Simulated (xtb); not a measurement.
# [BN2H6]− (SMILES N[BH2-]N) at GFN2-xTB

Wanted: a structure relaxation of [BN2H6]−. 

The results are computed with xtb 6.7.1 later snapshot.

4 further runs of the same task are left out: 2 that didn't finish, 2 set aside as unsound or not needed.

## 1. The structure to begin with

[BN2H6]− has 9 atoms, charge -1, and is taken as a singlet. SMILES: `N[BH2-]N`. Geometry: relaxed at GFN2-xTB. This is one conformer, not always the lowest. The run starts from this shape.

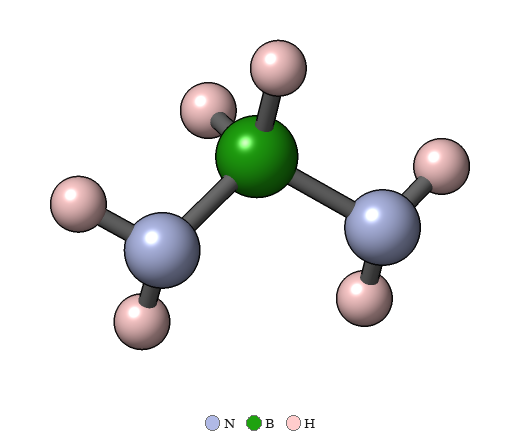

Viewed from a chosen angle; nitrogen light blue, boron green, hydrogen pink.

## 2. A structure relaxation at GFN2-xTB

File input.xyz:

```xyz
9

N     -0.99009000     0.62237000    -0.70967000
B      0.34022000     0.32656000     0.03584000
N      0.07113000    -0.69154000     1.17760000
H     -1.33237000    -0.23894000    -1.13186000
H     -0.78857000     1.24384000    -1.48994000
H      0.78289000     1.36465000     0.50965000
H      1.21689000    -0.14378000    -0.78462000
H     -0.25906000    -1.56569000     0.77208000
H      0.95897000    -0.91746000     1.62091000
```

Started as:

```bash
xtb input.xyz --opt vtight --chrg -1 --parallel 1 > input.out 2> xtb.err
```

What it wrote:

```text
* xtb version 6.7.1
[...]
          :  # basis functions                  18          :
[...]
          :  # electrons                        20          :
[...]
          :  Hamiltonian                  GFN2-xTB          :
[...]
          :  net charge                         -1          :
          :  unpaired electrons                  0          :
[...]
   *** convergence criteria satisfied after 11 iterations ***
[...]
   *** GEOMETRY OPTIMIZATION CONVERGED AFTER 4 ITERATIONS ***
[...]
   *** convergence criteria satisfied after 3 iterations ***
[...]
         ::                     SUMMARY                     ::
         :::::::::::::::::::::::::::::::::::::::::::::::::::::
         :: total energy             -10.311258765414 Eh    ::
         :: gradient norm              0.000099419423 Eh/a0 ::
         :: HOMO-LUMO gap             10.651132725984 eV    ::
         ::.................................................::
         :: SCC energy               -10.406102652436 Eh    ::
         :: -> isotropic ES            0.196124383471 Eh    ::
         :: -> anisotropic ES          0.010426778218 Eh    ::
         :: -> anisotropic XC          0.007192087389 Eh    ::
         :: -> dispersion             -0.005589318745 Eh    ::
         :: repulsion energy           0.094843887022 Eh    ::
         :: add. restraining           0.000000000000 Eh    ::
         :: total charge              -1.000000000000 e     ::
         :::::::::::::::::::::::::::::::::::::::::::::::::::::
[...]
        10        2.0000           -0.1179707              -3.2101 (HOMO)
        11                          0.2734512               7.4410 (LUMO)
[...]
     #   Z          covCN         q      C6AA      α(0)
     1   7          2.550    -0.477    32.629     8.483
     2   5          3.423     0.323    16.575     6.783
     3   7          2.550    -0.477    32.628     8.483
     4   1          0.860     0.065     2.156     2.300
     5   1          0.860     0.063     2.177     2.312
     6   1          0.912    -0.274    18.491     6.726
     7   1          0.849    -0.352    34.345     9.184
     8   1          0.860     0.065     2.156     2.300
     9   1          0.860     0.063     2.178     2.312
[...]
     #   Z sym  total        # sym  WBO       # sym  WBO       # sym  WBO
 ---------------------------------------------------------------------------
     1   7      2.890 --     5      0.987     4      0.987     2      0.883
     2   5      3.520 --     6      0.899     1      0.883     3      0.883
                             7      0.844
     3   7      2.890 --     9      0.987     8      0.987     2      0.883
     4   1      0.996 --     1      0.987
     5   1      0.996 --     1      0.987
     6   1      0.925 --     2      0.899
     7   1      0.876 --     2      0.844
     8   1      0.996 --     3      0.987
     9   1      0.996 --     3      0.987
 ---------------------------------------------------------------------------
[...]
molecular dipole:
                 x           y           z       tot (Debye)
 q only:       -0.354      -0.534      -0.172
   full:       -0.020      -0.960      -0.656       2.956
molecular quadrupole (traceless):
[...]
          | TOTAL ENERGY              -10.311258765414 Eh   |
          | GRADIENT NORM               0.000099419423 Eh/α |
          | HOMO-LUMO GAP              10.651132725984 eV   |
           -------------------------------------------------
[...]
```

Standard error:

```text
normal termination of xtb
```

It also wrote xtbopt.xyz:

```text
9
 energy: -10.311258765414 gnorm: 0.000099419423 xtb: 6.7.1
N           -0.99018544671864        0.62261032657728       -0.71002651410779
B            0.34109763707629        0.32739565435082        0.03588052384292
N            0.07162188481246       -0.69142000558606        1.17837559742704
H           -1.33269707451341       -0.23999021402934       -1.12947651681914
H           -0.78774087723754        1.24135546743884       -1.49229193132875
H            0.78237964946417        1.36584373231506        0.51029326764118
H            1.21726698123696       -0.14109754671349       -0.78274811737691
H           -0.26207132521171       -1.56369263704562        0.77195577268339
H            0.96033857109141       -0.92099477730749        1.61802791803805
```

It took 0.034 s on 1 thread of Arm Neoverse V1, shared host.

Step by step:

| step | energy from the first frame kept (eV) |
| --- | --- |
| 0 | 0.0000 |
| 1 | 0.0000 |
| 2 | 0.0000 |
| 3 | 0.0000 |

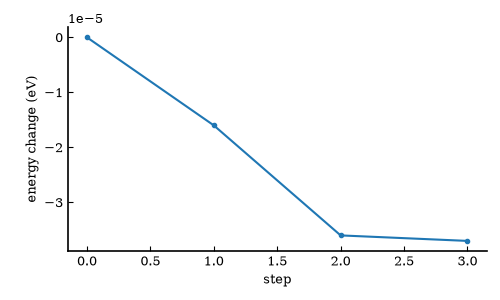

Energy along the run.

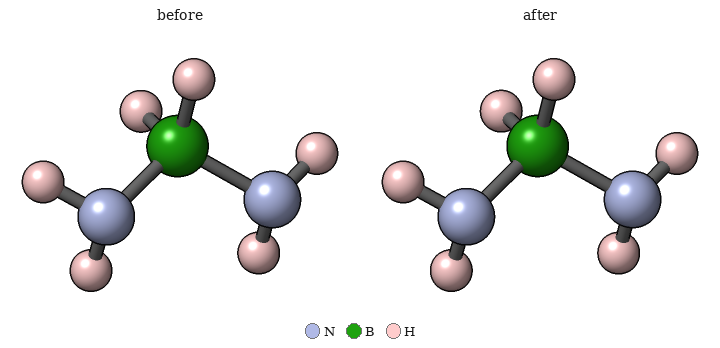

Before and after, at one scale.

After the run. Bond lengths: N1–B2 1.554 Å, B2–N3 1.554 Å, N1–H4 1.018 Å, N1–H5 1.018 Å, B2–H6 1.224 Å, B2–H7 1.287 Å, N3–H8 1.019 Å, N3–H9 1.018 Å. Some angles: N1–B2–N3 109.2°, N1–B2–H6 109.5°, N1–B2–H7 110.3°, N3–B2–H6 109.5°, N3–B2–H7 110.3°, B2–N1–H4 109.0°, B2–N1–H5 108.3°, B2–N3–H8 109.0°, B2–N3–H9 108.3°, H6–B2–H7 108.1°.

## 3. Results

Level: GFN2-xTB.

| quantity | value |
| --- | --- |
| total energy at the end | -10.31126 Eh |
| HOMO energy | -3.21 eV |
| LUMO energy | 7.44 eV |
| HOMO–LUMO gap | 10.65 eV |
| dispersion energy | -14.67 kJ/mol |
| mean polarisability (D4 model) | 48.9 bohr³ |

In words: At the final geometry: Bond lengths: N1–B2 1.554 Å, B2–N3 1.554 Å, N1–H4 1.018 Å, N1–H5 1.018 Å, B2–H6 1.224 Å, B2–H7 1.287 Å, N3–H8 1.019 Å, N3–H9 1.018 Å. Some angles: N1–B2–N3 109.2°, N1–B2–H6 109.5°, N1–B2–H7 110.3°, N3–B2–H6 109.5°, N3–B2–H7 110.3°, B2–N1–H4 109.0°, B2–N1–H5 108.3°, B2–N3–H8 109.0°, B2–N3–H9 108.3°, H6–B2–H7 108.1°. The optimisation took 4 steps and changed the energy by -0.000 eV.
